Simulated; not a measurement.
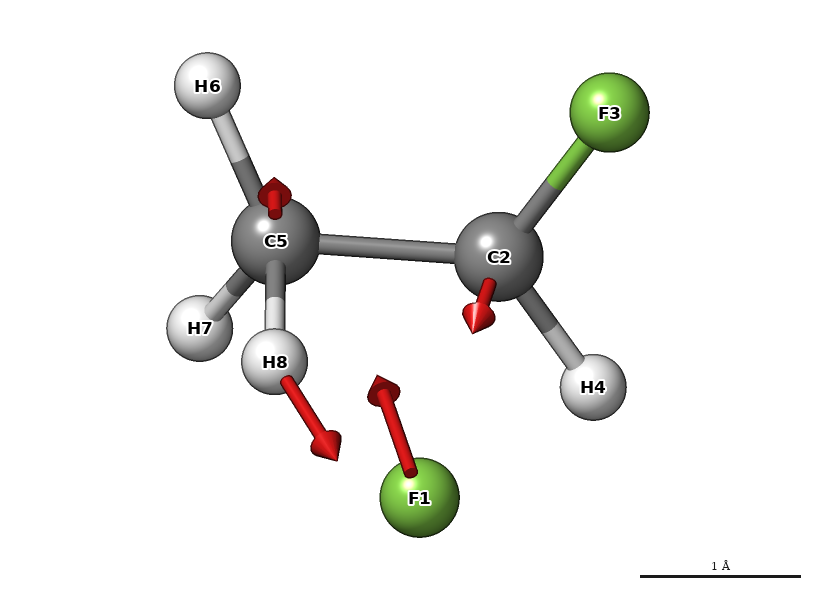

Arrows show the forces on the atoms, 0.5 Å of arrow for 1 eV/Å; forces under a tenth of the largest aren't drawn. Level of theory: PBE0-D4/def2-SVP.

On which atom is the force largest, and how large is it?

Answer. On F1: 1.82 eV/Å.

Along which bond is the force strongest?

Answer. C5–H8, now 1.214 Å: the forces push its atoms apart, so a first step downhill lengthens it.

List the force components in the frame of the picture (x right, y up, z towards the viewer), in eV/Å.

```tsv
atom	Fx	Fy	Fz
F1	−0.43	1.24	−1.27
C2	−0.22	−0.64	0.72
F3	0.00	−0.03	−0.01
H4	0.01	0.02	0.01
C5	−0.01	0.47	−0.55
H6	0.00	−0.03	0.00
H7	0.01	−0.01	0.03
H8	0.64	−1.01	1.08
```

Run time: the PBE0-D4/def2-SVP run behind this (8 atoms in its input) took 70 s on 2 threads of Arm Neoverse N1. The host was shared with other jobs. The program was a development build.
